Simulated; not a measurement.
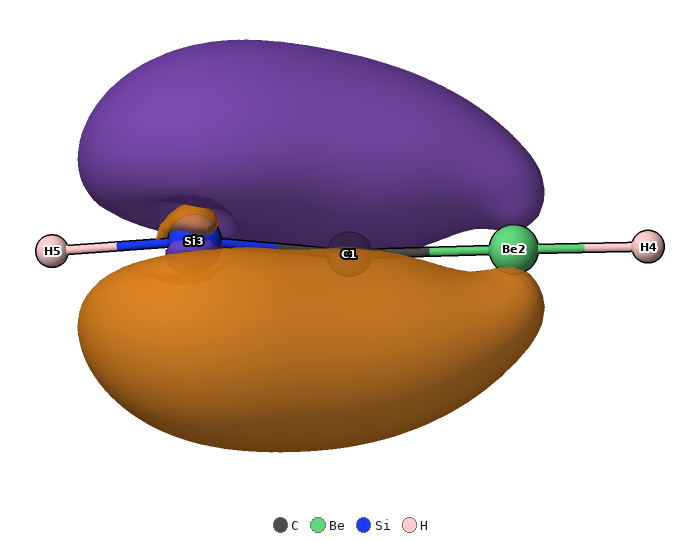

*CH$_{2}$BeSi. The HOMO at ±0.08 Å⁻³ᐟ² (orange and purple are the two phases), seen from one side.*

Geometry: B3LYP-D4/def2-TZVP.

All numbers below come from an electronic-structure code, isolated molecule in a Gaussian basis; Kohn-Sham density functional theory, functional PBE0.

```xyz
5

C    -0.8585   -0.1566   -0.5080
Be   -0.5692   -0.6457    1.0238
Si   -0.5503    0.8237   -1.7846
H    -0.3690   -1.0767    2.2632
H    -1.0026    1.0668   -3.1695
```

> What is the character of this orbital?

It lies mainly on C1 (about 50 %), Si3 (about 40 %) and Be2 (about 10 %); it changes sign across the molecular plane (π type); π-bonding across C1–Si3. Its energy is −7.02 eV.

Time and hardware: the run behind this (5 atoms in its input) took 5.7 s of wall time on one thread of Intel Xeon at 2.5 GHz (Skylake/Cascade Lake). The host was shared, so the time is rough. The program was a development build.
